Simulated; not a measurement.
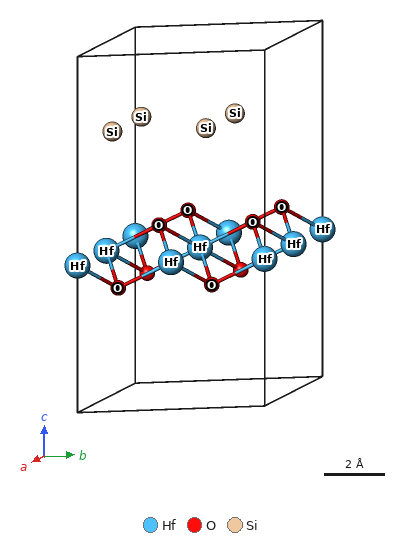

Fig. 1: The input geometry (ball-and-stick view of the 2 × 2 repeat of the cell, with the vacuum cut short, seen slightly off an axis).

## Run report: HfSiO2, single-point calculation

HfSiO2 (slab, 4 atoms in the cell), set up with DFT, PBE, dispersion d3bj, plane waves, PAW, PAW set soft_1.

The input
```yaml
crystal:
  lattice:
    - [3.24291831, 0.0, 0.0]
    - [-1.621459155, 2.8084496388, 0.0]
    - [0.0, 0.0, 17.4470812608]
  atoms:
    - { symbol: Hf, position: [0.0, 0.0, 0.2850643358] }
    - { symbol: O, position: [0.3333333333, 0.6666666666, 0.340863963] }
    - { symbol: O, position: [0.6666666667, 0.3333333333, 0.2292647085] }
    - { symbol: Si, position: [0.3333333333, 1.1666666666, 0.5282607756], spin: 2.0 }
basis:
  ecutwfc: "30 meV"
kpoints:
  mp_grid: { grid: [9, 9, 1] }
hamiltonian:
  xc: pbe
  pseudopotentials: { kind: paw, paw: { folder: soft_1 } }
  dispersion: d3bj
scf:
  occupations: { method: gaussian, width: 0.05 }
  max_iter: 100
output:
  forces: true
  eigenvalues: true
magnetization:
  spin_polarized: true
efield:
  axis: 3
  dipole_correction: true
  ramp_width: 0.04
```

Hardware: 1 thread of AMD EPYC (Zen 5), 32 GiB of memory available, shared host.

Run as:
```bash
dft run input.yaml --threads 1 --pin off --max-ram 3072MiB --backend cpu --events-out ev --progress --plain --runs-dir out
```

The program's output
```
Error: inconsistent input (basis.ecutwfc, kpoints): the smallest per-k basis holds n_pw = 0 plane waves (k-point 1, counted from 0 among those solved) but the deck needs at least 22 band(s) per channel, and no run solves more bands than the smallest per-k basis has plane waves; raise basis.ecutwfc until the smallest per-k basis, which caps the automatic band count, holds at least 22 plane waves
```

What the run reported

```json
{"quantity": "outcome", "value": "refused by the program"}
```

What went wrong

The input was spoiled on purpose: a cutoff in the wrong unit (`basis.ecutwfc`). The program refused the input: “inconsistent input (basis.ecutwfc, kpoints): the smallest per-k basis holds n_pw = 0 plane waves (k-point 1, counted from 0 among those solved) but the deck needs at least 22 band(s) per channel, and no run solves more bands than the smallest per-k basis has plane waves …”

The run behind this (4 atoms in its input) lasted 0.06 s of wall time on one thread of AMD EPYC 9R45 (Zen 5). The machine was shared, so the time is rough. The program was a development build.
